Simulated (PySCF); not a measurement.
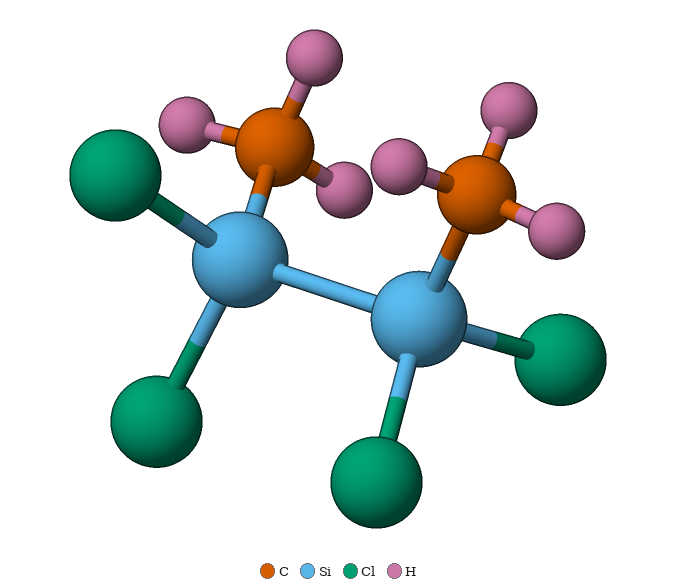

Simulated data, not a measurement (program: PySCF).

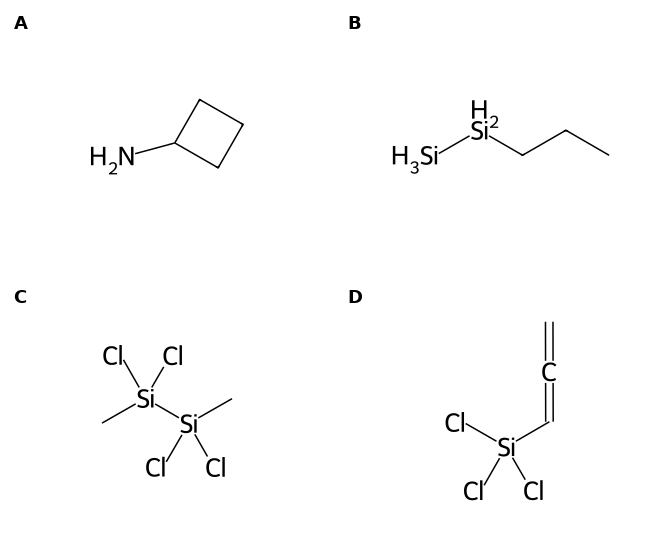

> Which structural formula matches the 3D model?

C, `C[Si](Cl)(Cl)[Si](C)(Cl)Cl`.

Cost: 4 timed runs behind this (inputs of 10 to 17 atoms) took 37 s to 4.5 min of wall time each, on one thread (processor not recorded).
